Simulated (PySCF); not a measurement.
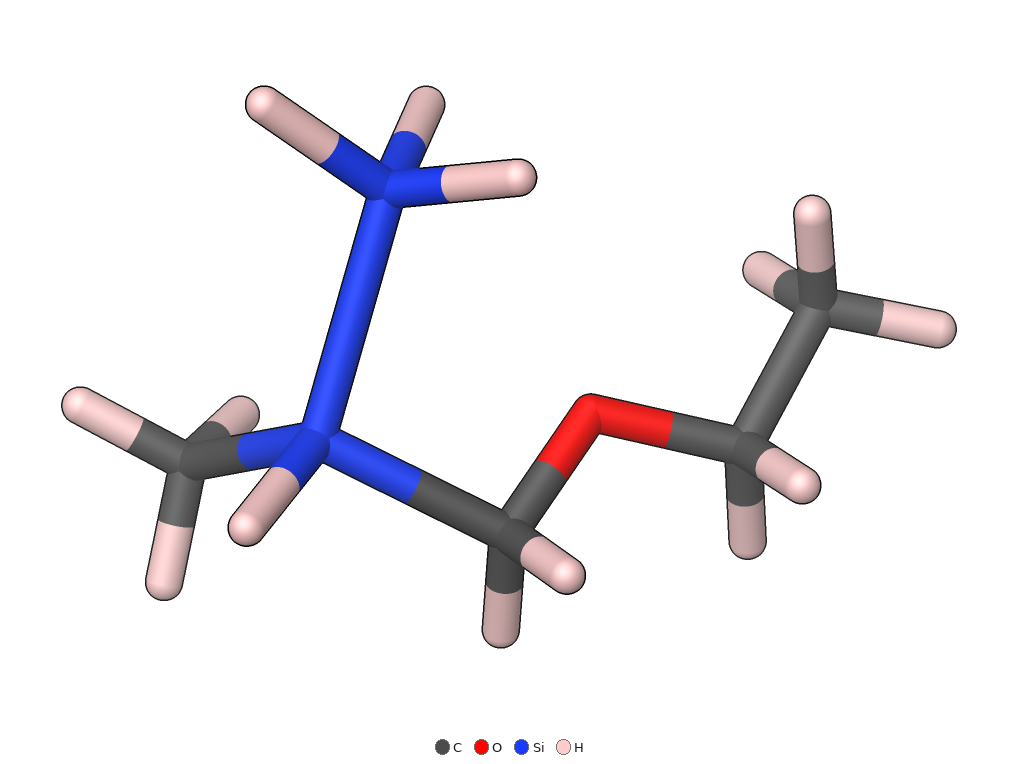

Computed geometry: GFN2-xTB optimisation. No frequency run is at hand to confirm it as a minimum. Method: PBE0/pcSseg-1, gas phase (PySCF 2.14.0).

> What is the dipole moment?

1.79 D.

> What is the HOMO energy (Kohn–Sham orbital)?

−7.52 eV.

> Give the LUMO energy (Kohn–Sham orbital) at this level.

0.37 eV.

The geometry is semi-empirical. Around Si such bond lengths and angles can be off by a tenth of an ångström or more and by several degrees, and values that hang on the shape move with them.

Timing: the PBE0/pcSseg-1 NMR shielding run behind this (21 atoms in its input) took 66 s on one thread of Arm Neoverse N1, with a peak memory of 0.85 GiB. The host was shared with other jobs.
